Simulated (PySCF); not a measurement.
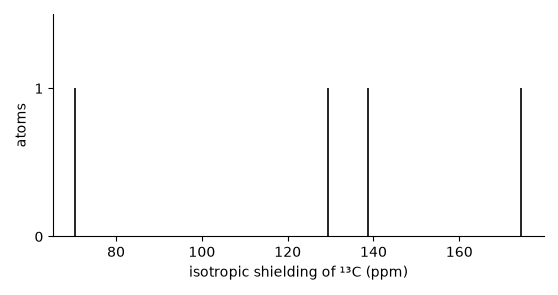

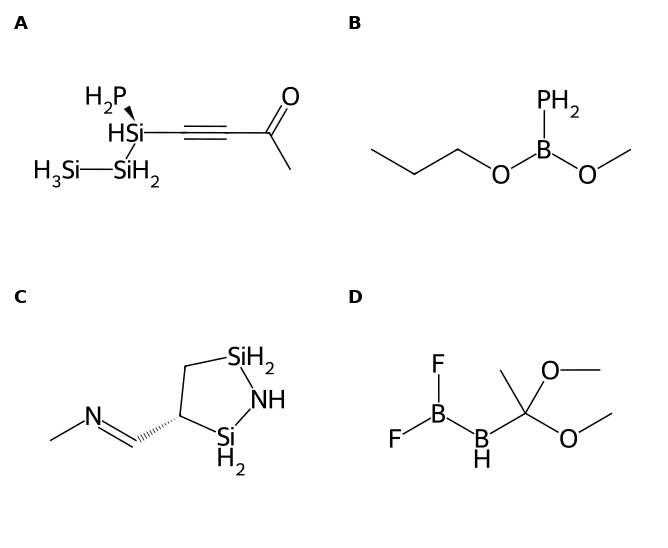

The sticks are computed shieldings of one of the molecules, for one fixed geometry (GFN2-xTB) with near-equal lines merged to their mean. Low shielding means a high chemical shift. Method: GIAO PBE0/pcSseg-1 NMR shielding, non-relativistic, gas phase (PySCF 2.14.0).

Which molecule gives this pattern?

D, `COC(C)(BB(F)F)OC`. Its 4 C atoms give lines at 70.5, 129.4, 138.8, 174.4 ppm.

The geometry is semi-empirical. Around B, P, Si such bond lengths and angles can be off by a tenth of an ångström or more and by several degrees, and values that hang on the shape move with them.

Cost: 4 timed runs behind this (PBE0/pcSseg-1 NMR shielding; inputs of 20 atoms) took 68 s to 1.8 min of wall time each, on one thread of Arm Neoverse N1. The hosts were shared with other jobs.
